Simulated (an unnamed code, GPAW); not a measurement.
# B/Ti(0001): work function by functional and basis, part 2 of 3

Aim: the work function of both faces of B/Ti(0001), and its spread over functionals and bases.

GPAW 26.7.0 and the unnamed code; unnamed-code plane waves; slab in vacuum with a dipole correction, relaxation; PAW set soft_1 (the session's first sound run).

So far: Set-up; Relaxing the atoms.

### Step 2. Relaxing the atoms (continued)

The valence density, planar mean oscillates, so the rows of the table below give means over windows of 2.42 Å about each position, cut where the curve ends. Its maxima inside the range that stand out by 2 % of the span (Å: e/Å³): 7.0: 1.53, 9.4: 1.52, 11.7: 1.54, 14.1: 1.54. Its minima: 8.1: 0.192, 10.5: 0.192, 13.0: 0.174.

The valence density, planar mean by z; means over each step:

```
z (Å)  valence density, planar mean (e/Å³)
 1.21                               1.0e-5
 3.63                              0.00231
 6.05                                0.477
 8.47                                0.695
10.89                                0.694
13.31                                0.662
15.73                                0.262
18.15                              0.00376
20.57                               3.5e-6
```

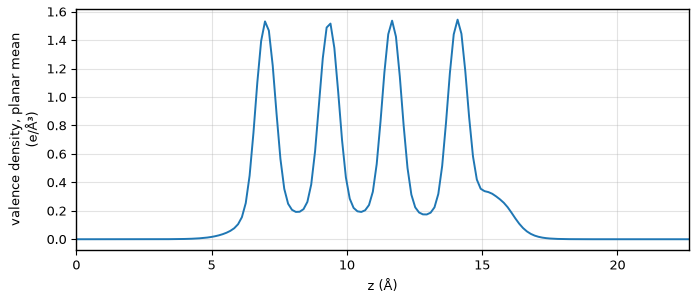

Valence density, planar mean against z.

The relaxation lowered the energy of the cell by 0.216 eV.

### Step 3. The slab's potential

With the geometry fixed, the planar mean of the potential gives the vacuum level on each side.

This step: GPAW, PAW setups; slab in vacuum (GPAW 26.7.0).

File run.py:

```python
import json
import numpy as np
from ase import Atoms
from gpaw import GPAW, PW

slab = Atoms(
    ['Ti', 'Ti', 'Ti', 'Ti', 'B'],
    positions=[
        [2.95000, 1.70318, 7.00000],
        [-0.00000, -0.00000, 9.34230],
        [2.95000, 1.70318, 11.66655],
        [-0.00000, -0.00000, 14.08850],
        [1.47500, 0.85159, 15.57263]],
    cell=[[2.95, 0.0, 0.0], [1.475, 2.55477, 0.0], [0.0, 0.0, 22.77412]],
    pbc=[True, True, False])

slab.calc = GPAW(mode=PW(500), xc='PBE', kpts={'size': (12, 12, 1), 'gamma': True},
                 occupations={'name': 'fermi-dirac', 'width': 0.1}, nbands='200%',
                 convergence={'density': 1e-05}, maxiter=200,
                 poissonsolver={'dipolelayer': 'xy'},
                 symmetry={'tolerance': 1e-3}, txt='slab.txt')
result = {}
energy = slab.get_potential_energy()
fermi = slab.calc.get_fermi_level()
v = slab.calc.get_electrostatic_potential().mean((0, 1)) - fermi
n = slab.calc.get_pseudo_density().mean((0, 1))
L = slab.cell[2, 2]
z = np.arange(len(v)) * L / len(v)
low, high = slab.positions[:, 2].min(), slab.positions[:, 2].max()
below, above = np.interp([low - 4.8, high + 4.8], z, v)
slopes = [np.interp(x, z, np.gradient(v, z)) for x in (low - 4.8, high + 4.8)]
eps = np.array([[slab.calc.get_eigenvalues(k, s) for k in range(len(slab.calc.get_ibz_k_points()))]
                for s in range(slab.calc.get_number_of_spins())]) - fermi
top, bottom = eps[eps < 0].max(), eps[eps > 0].min()
dipole = slab.get_dipole_moment()[2]
print(f'energy {energy:.4f} eV, Fermi level {fermi:.4f} eV, dipole {dipole:.5f} e A')
print(f'potential 4.8 A off the faces, from the Fermi level: lower {below:.4f} eV, upper {above:.4f} eV')
print(f'slope of the potential there: lower {slopes[0]:.5f}, upper {slopes[1]:.5f} eV/A')
print(f'nearest levels on the mesh: {top:.4f} and {bottom:.4f} eV')
print('magnetic moment', round(slab.get_magnetic_moment(), 3))
result.update(energy=energy, fermi=fermi, dipole=dipole, below=below, above=above, slopes=slopes, edges=[top, bottom],
              z=z.tolist(), v=v.tolist(), n=n.tolist(), positions=slab.positions.tolist(),
              forces=slab.get_forces(apply_constraint=False).tolist(), moments=slab.get_magnetic_moments().tolist())
json.dump(result, open('result.json', 'w'))
```

Command:

```sh
$ OMP_NUM_THREADS=1 OPENBLAS_NUM_THREADS=1 python run.py
```

Numbers of over 12 decimals in the logs are rounded to 6 here.

The program printed:

```text
energy -29.7805 eV, Fermi level 1.2018 eV, dipole -0.03721 e A
potential 4.8 A off the faces, from the Fermi level: lower 4.4035 eV, upper 5.2978 eV
slope of the potential there: lower -0.00274, upper 0.00003 eV/A
nearest levels on the mesh: -0.0110 and 0.0233 eV
magnetic moment 0.0
```

This step gave:

| Property | Result |
| --- | --- |
| dipole along the normal | -0.03721 e·Å |
| levels nearest the Fermi level on the mesh | -0.01104, 0.02331 eV from the Fermi level |
| lower work function | 4.403 eV |

The electrostatic potential energy of an electron (without an applied field's), less the Fermi level, planar mean oscillates, so the rows of the table below give means over windows of 2.37 Å about each position, cut where the curve ends. Its maxima inside the range that stand out by 2 % of the span (Å: eV): 8.2: -0.171, 10.5: -0.466, 12.9: 0.124, 15.0: -3.98. Its minima: 7.0: -19.6, 9.3: -19.4, 11.7: -19.4, 14.0: -19.0, 15.6: -10.0.

The electrostatic potential energy of an electron (without an applied field's), less the Fermi level, planar mean by z; means over each step:

```
z (Å)  electrostatic potential energy of an electron (without an applied field's), less the Fermi level, planar mean (eV)
 1.19                                                                                                                4.44
 3.56                                                                                                                4.33
 5.93                                                                                                               -3.77
 8.29                                                                                                               -8.34
10.67                                                                                                               -8.56
13.04                                                                                                               -7.62
15.41                                                                                                               -5.59
17.77                                                                                                                5.07
20.14                                                                                                                5.30
22.52                                                                                                                5.26
```

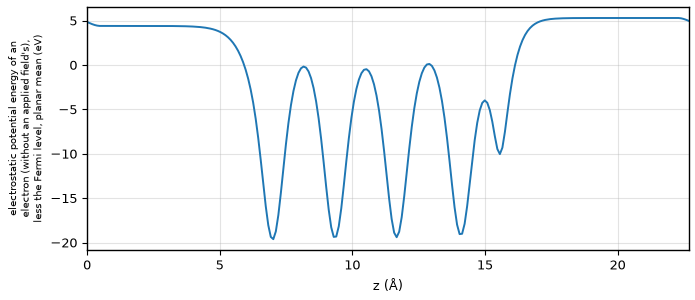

Electrostatic potential energy of an electron (without an applied field's), less the Fermi level, planar mean, plotted against z.

The pseudo valence density, planar mean oscillates, so the rows of the table below give means over windows of 2.28 Å about each position, cut where the curve ends. Its maxima inside the range that stand out by 2 % of the span (Å: e/Å³): 7.0: 1.62, 9.3: 1.61, 11.6: 1.57, 14.0: 1.62. Its minima: 8.2: 0.191, 10.4: 0.193, 12.9: 0.173.

Pseudo valence density, planar mean against z; means over each step:

```
z (Å)  pseudo valence density, planar mean (e/Å³)
 1.14                                      7.9e-6
 3.42                                     0.00135
 5.70                                       0.240
 7.98                                       0.664
10.26                                       0.674
12.54                                       0.636
14.82                                       0.704
17.10                                      0.0490
19.38                                      9.6e-5
```

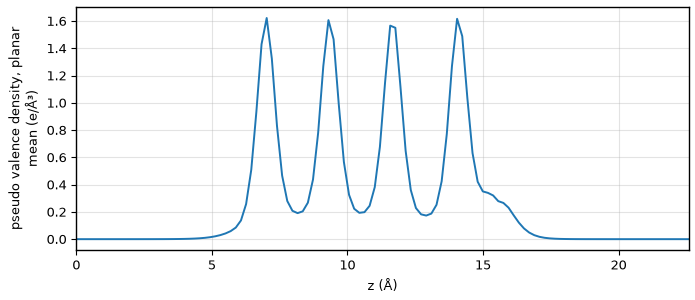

Pseudo valence density, planar mean, plotted against z.

Force by atom:

```
atom  x (eV/Å)  y (eV/Å)  z (eV/Å)   size
 Ti1     0.000     0.000     0.505  0.505
 Ti2     0.000     0.000    -0.529  0.529
 Ti3     0.000     0.000     0.001  0.001
 Ti4     0.000     0.000    -0.009  0.009
  B5     0.000     0.000     0.033  0.033
```

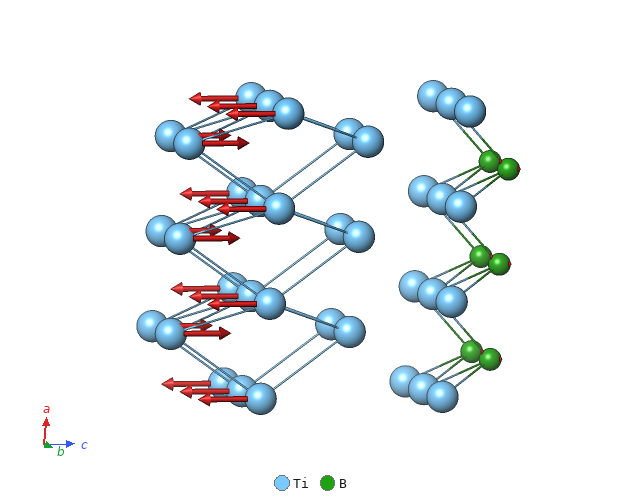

Force as arrows, the longest 0.529 eV/Å. Bonds to atoms that aren't drawn are left out. 3×2×1 cells are drawn. Some periodic images of atoms are drawn too.

The potential is flat to 0.003 eV/Å where it is read, so the vacuum is wide enough. The geometry is the other program's minimum; here the largest force on a free atom is 0.033 eV/Å.

### Step 4. Self-consistent run: xc = "revPBE"

The same geometry under revPBE, to see how far the functional moves the levels against the vacuum.

run.py, as its differences from that of step 3:

```diff
@@ -16,3 +16,3 @@
 
-slab.calc = GPAW(mode=PW(500), xc='PBE', kpts={'size': (12, 12, 1), 'gamma': True},
+slab.calc = GPAW(mode=PW(500), xc='revPBE', kpts={'size': (12, 12, 1), 'gamma': True},
                  occupations={'name': 'fermi-dirac', 'width': 0.1}, nbands='200%',
```

The program printed:

```text
energy -28.2933 eV, Fermi level 1.2872 eV, dipole -0.03782 e A
potential 4.8 A off the faces, from the Fermi level: lower 4.3024 eV, upper 5.2117 eV
slope of the potential there: lower -0.00291, upper 0.00004 eV/A
nearest levels on the mesh: -0.0108 and 0.0279 eV
magnetic moment 0.0
```

Numbers from this step:

- dipole along the normal: -0.03782 e·Å
- levels nearest the Fermi level on the mesh: -0.01081, 0.02794 eV from the Fermi level
- upper work function: 5.212 eV
- lower work function: 4.302 eV

The electrostatic potential energy of an electron (without an applied field's), less the Fermi level, planar mean oscillates, so the rows of the table below give means over windows of 2.37 Å about each position, cut where the curve ends. Its maxima inside the range that stand out by 2 % of the span (Å: eV): 8.2: -0.249, 10.5: -0.546, 12.9: 0.0446, 15.0: -4.07. Its minima: 7.0: -19.7, 9.3: -19.4, 11.7: -19.5, 14.0: -19.1, 15.6: -10.1.

The electrostatic potential energy of an electron (without an applied field's), less the Fermi level, planar mean by z; means over each step:

```
z (Å)  electrostatic potential energy of an electron (without an applied field's), less the Fermi level, planar mean (eV)
 1.19                                                                                                                4.34
 3.56                                                                                                                4.23
 5.93                                                                                                               -3.85
 8.29                                                                                                               -8.42
10.67                                                                                                               -8.64
13.04                                                                                                               -7.70
15.41                                                                                                               -5.66
17.77                                                                                                                4.99
20.14                                                                                                                5.21
22.52                                                                                                                5.18
```

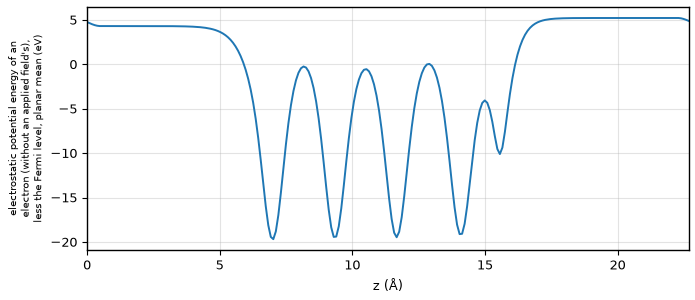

Electrostatic potential energy of an electron (without an applied field's), less the Fermi level, planar mean, plotted against z.

The pseudo valence density, planar mean oscillates, so the rows of the table below give means over windows of 2.28 Å about each position, cut where the curve ends. Its maxima inside the range that stand out by 2 % of the span (Å: e/Å³): 7.0: 1.62, 9.3: 1.61, 11.6: 1.57, 14.0: 1.62. Its minima: 8.2: 0.191, 10.4: 0.194, 12.9: 0.174.

Pseudo valence density, planar mean against z; means over each step:

```
z (Å)  pseudo valence density, planar mean (e/Å³)
 1.14                                      8.4e-6
 3.42                                     0.00132
 5.70                                       0.240
 7.98                                       0.664
10.26                                       0.674
12.54                                       0.636
14.82                                       0.704
17.10                                      0.0491
19.38                                      9.6e-5
```

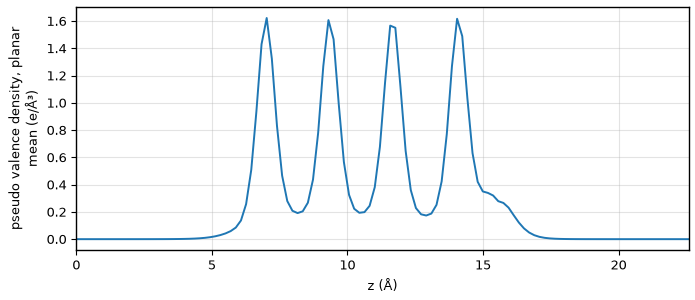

Pseudo valence density, planar mean, plotted against z.

Force by atom:

```
atom  x (eV/Å)  y (eV/Å)  z (eV/Å)   size
 Ti1     0.000     0.000     0.392  0.392
 Ti2     0.000     0.000    -0.527  0.527
 Ti3     0.000     0.000     0.011  0.011
 Ti4     0.000     0.000    -0.040  0.040
  B5     0.000     0.000     0.166  0.166
```

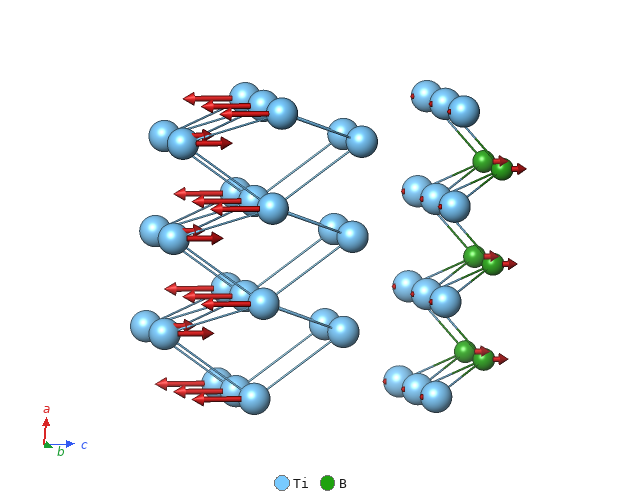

Force as arrows, the longest 0.527 eV/Å. Bonds to atoms that aren't drawn are left out. 3×2×1 cells are drawn. Some periodic images of atoms are drawn too.

The upper face's work function is 5.212 eV, against 5.298 eV in the first plane-wave PBE run at this geometry.

### Step 5. Self-consistent run: xc = "LDA"

The same geometry under LDA, to see how far the functional moves the levels against the vacuum.

run.py, as its differences from that of step 4:

```diff
@@ -16,3 +16,3 @@
 
-slab.calc = GPAW(mode=PW(500), xc='revPBE', kpts={'size': (12, 12, 1), 'gamma': True},
+slab.calc = GPAW(mode=PW(500), xc='LDA', kpts={'size': (12, 12, 1), 'gamma': True},
                  occupations={'name': 'fermi-dirac', 'width': 0.1}, nbands='200%',
```

The program printed:

```text
energy -33.1929 eV, Fermi level 0.9730 eV, dipole -0.03698 e A
potential 4.8 A off the faces, from the Fermi level: lower 4.5864 eV, upper 5.4754 eV
slope of the potential there: lower -0.00244, upper 0.00002 eV/A
nearest levels on the mesh: -0.0135 and 0.0251 eV
magnetic moment 0.0
```

Numbers from this step:

| Property | Result |
| --- | --- |
| dipole along the normal | -0.03698 e·Å |
| levels nearest the Fermi level on the mesh | -0.01353, 0.02507 eV from the Fermi level |
| upper work function | 5.475 eV |
| lower work function | 4.586 eV |

The upper face's work function is 5.475 eV, against 5.298 eV in the first plane-wave PBE run at this geometry.

### Step 6. Self-consistent run: xc = "vdW-DF2"

The same geometry under vdW-DF2, to see how far the functional moves the levels against the vacuum (the van der Waals functionals take revPBE setups).

run.py, as its differences from that of step 5:

```diff
@@ -16,3 +16,3 @@
 
-slab.calc = GPAW(mode=PW(500), xc='LDA', kpts={'size': (12, 12, 1), 'gamma': True},
+slab.calc = GPAW(mode=PW(500), xc='vdW-DF2', kpts={'size': (12, 12, 1), 'gamma': True},
                  occupations={'name': 'fermi-dirac', 'width': 0.1}, nbands='200%',
```

The program printed:

```text
energy -196.1537 eV, Fermi level 1.0559 eV, dipole -0.04074 e A
potential 4.8 A off the faces, from the Fermi level: lower 4.6219 eV, upper 5.6022 eV
slope of the potential there: lower -0.00536, upper 0.00046 eV/A
nearest levels on the mesh: -0.0035 and 0.0206 eV
magnetic moment 0.0
```

This step gave:

| Item | Value |
| --- | --- |
| dipole along the normal | -0.04074 e·Å |
| levels nearest the Fermi level on the mesh | -0.003470, 0.02061 eV from the Fermi level |
| upper work function | 5.602 eV |
| lower work function | 4.622 eV |

The electrostatic potential energy of an electron (without an applied field's), less the Fermi level, planar mean oscillates, so the rows of the table below give means over windows of 2.37 Å about each position, cut where the curve ends. Its maxima inside the range that stand out by 2 % of the span (Å: eV): 8.2: -0.305, 10.5: -0.577, 12.9: 0.0321, 15.0: -3.95. Its minima: 7.0: -19.5, 9.3: -19.2, 11.7: -19.3, 14.0: -19.0, 15.6: -9.89.

The electrostatic potential energy of an electron (without an applied field's), less the Fermi level, planar mean by z; means over each step:

```
z (Å)  electrostatic potential energy of an electron (without an applied field's), less the Fermi level, planar mean (eV)
 1.19                                                                                                                4.66
 3.56                                                                                                                4.53
 5.93                                                                                                               -3.65
 8.29                                                                                                               -8.34
10.67                                                                                                               -8.55
13.04                                                                                                               -7.62
15.41                                                                                                               -5.49
17.77                                                                                                                5.34
20.14                                                                                                                5.60
22.52                                                                                                                5.56
```

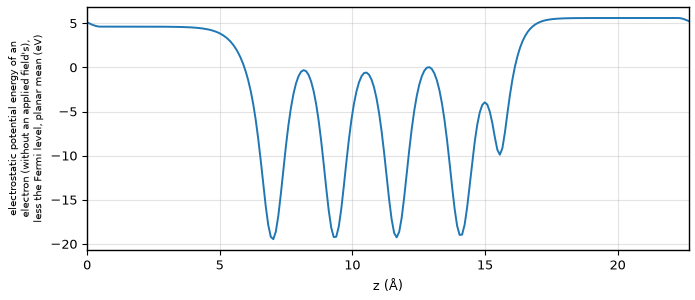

Electrostatic potential energy of an electron (without an applied field's), less the Fermi level, planar mean, plotted against z.

The upper face's work function is 5.602 eV, against 5.298 eV in the first plane-wave PBE run at this geometry.

### Step 7. Real-space grid: mode = "fd"

A real-space grid is a second complete basis, so it checks the plane-wave result.

run.py, as its differences from that of step 6:

```diff
@@ -3,3 +3,3 @@
 from ase import Atoms
-from gpaw import GPAW, PW
+from gpaw import GPAW
 
@@ -16,3 +16,3 @@
 
-slab.calc = GPAW(mode=PW(500), xc='vdW-DF2', kpts={'size': (12, 12, 1), 'gamma': True},
+slab.calc = GPAW(mode='fd', h=0.18, xc='PBE', kpts={'size': (12, 12, 1), 'gamma': True},
                  occupations={'name': 'fermi-dirac', 'width': 0.1}, nbands='200%',
```

The program printed:

```text
energy -30.0743 eV, Fermi level -4.8505 eV, dipole -0.03719 e A
potential 4.8 A off the faces, from the Fermi level: lower 4.4028 eV, upper 5.2973 eV
slope of the potential there: lower -0.00254, upper 0.00008 eV/A
nearest levels on the mesh: -0.0112 and 0.0207 eV
magnetic moment 0.0
```

This step gave:

* dipole along the normal: -0.03719 e·Å
* levels nearest the Fermi level on the mesh: -0.01118, 0.02067 eV from the Fermi level
* upper work function: 5.297 eV
* lower work function: 4.403 eV

The upper face's work function is 5.297 eV, against 5.298 eV in the first plane-wave PBE run at this geometry.

(Part 2 of 3 ends here.)

[Logs are printed without paths, hosts, clocks, repeated set-up lines and the standing remarks that a program may print on its own settings, such as how far it seeks lower states.]

[Hosts, paths, dates, database ids (printed as entryN), source tags and the programs' standing remarks are cut or masked in the printed files.]
